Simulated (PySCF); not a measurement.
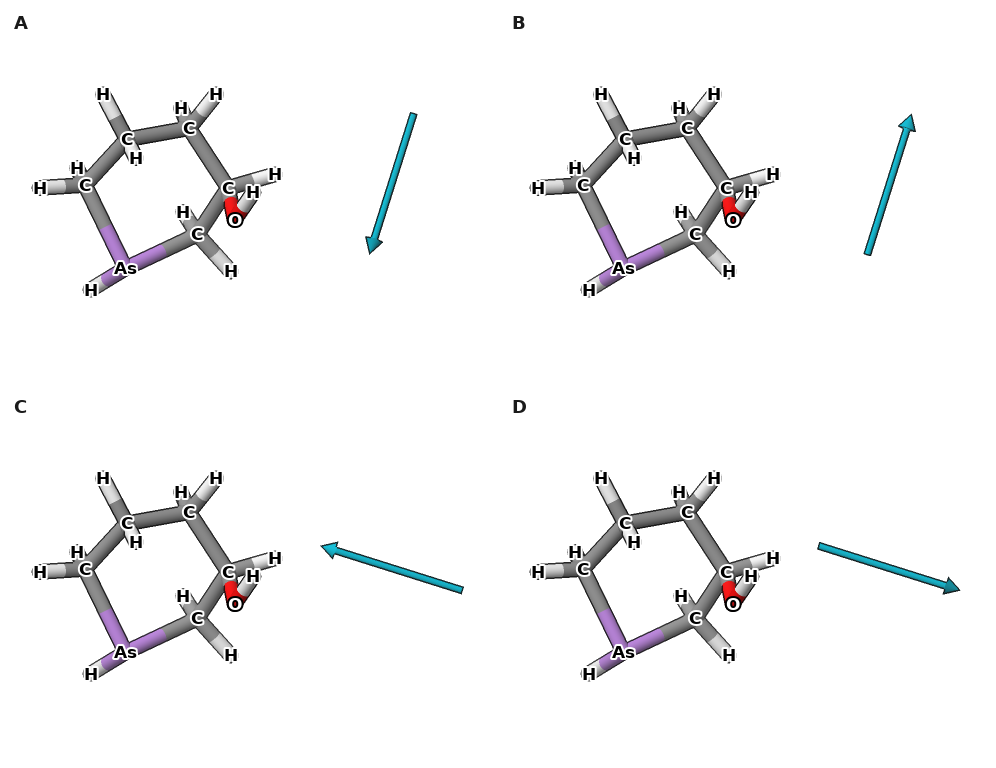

The same molecule four times, each with an arrow. Computed geometry: GFN2-xTB optimisation. No frequency run is at hand to confirm it as a minimum. Properties computed with CAM-B3LYP/def2-SVPD, gas phase (PySCF 2.14.0).

Which arrow points along the dipole moment, from the negative to the positive end?

B. The dipole moment is 2.62 D.

The geometry is semi-empirical. Around As such bond lengths and angles can be off by a tenth of an ångström or more and by several degrees, and values that hang on the shape move with them.

Cost: the TDDFT CAM-B3LYP/def2-SVPD run behind this (18 atoms in its input) took 50 s of wall time on one thread of Intel Xeon 6975P-C, with a peak memory of 1.2 GiB. The host was shared with other jobs.
